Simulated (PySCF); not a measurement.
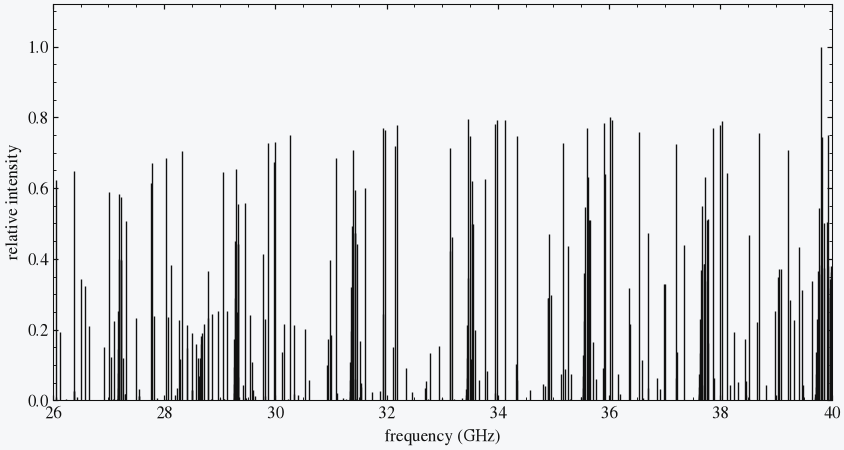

Simulated rotational absorption lines between 26 and 40 GHz at 10 K: rigid rotor with the equilibrium constants and dipole of one optimised conformer (PBE0-D3(BJ)/def2-SVP, PySCF), commonest isotopes; no centrifugal distortion, hyperfine structure, internal rotation or nuclear-spin weights; lines within 1 MHz of each other are summed.

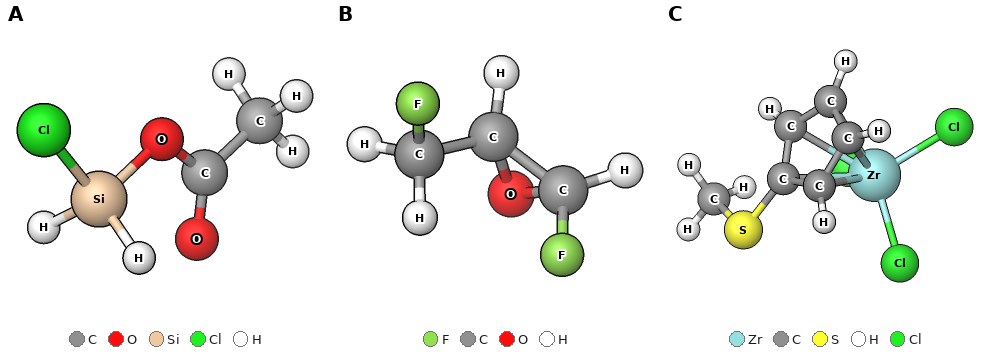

Question: Which molecule gives this spectrum? Choose among the lettered structures.

Answer: Structure A, C₂H₅ClO₂Si, SMILES CC(=O)O[SiH2]Cl. Rotational constants A, B, C = 6.772, 1.114, 0.9742 GHz, |μa|, |μb|, |μc| = 1.20, 1.02, 0.01 D.

Caveats: coarse grid, loose stop and no frequency check, small forces are noise and the end may be a saddle.

Run times: 3 timed runs behind this (PBE0-D3(BJ)/def2-SVP geometry optimisation; inputs of 10 to 18 atoms) took 27 s to 28 min of wall time each, on one thread of Arm Neoverse V1 or Arm Neoverse V2. The hosts were shared with other jobs.
